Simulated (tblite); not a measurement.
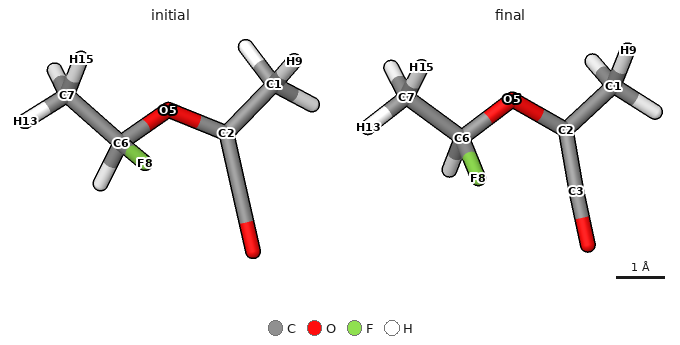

The structure of C$_{5}$H$_{7}$FO$_{2}$ before (left) and after (right) a relaxation, at one scale.

Style: stick. Shown at a tilt.

All numbers below come from GFN2-xTB geometry optimisation, gas phase (tblite 0.8.0). 

Question: What changed between the two?

Answer: The largest move after the best rigid fit is that of an H atom, 0.55 Å. By element the largest moves are H 0.55 Å, F 0.47 Å, O 0.32 Å, C 0.23 Å. Some distances before and after: C–O 1.260 → 1.170 Å, C–H 1.127 → 1.085 Å, C–C 1.538 → 1.516 Å, C–H 1.108 → 1.089 Å. Bond angles that change, for instance: C–O–C 127.2° → 116.1°, C–C–H 107.1° → 112.5°, F–C–H 109.4° → 104.3°. Groups turn about C–O by about 25°, C–C by about 20°. Over 112 geometry steps the energy falls by 14.0 kcal/mol.

The GFN2-xTB geometry optimisation behind this (15 atoms in its input) took 0.6 s (wall time) on one thread of Arm Neoverse V1, with a peak memory of 0.18 GiB. The host was shared with other jobs, which can slow a run.
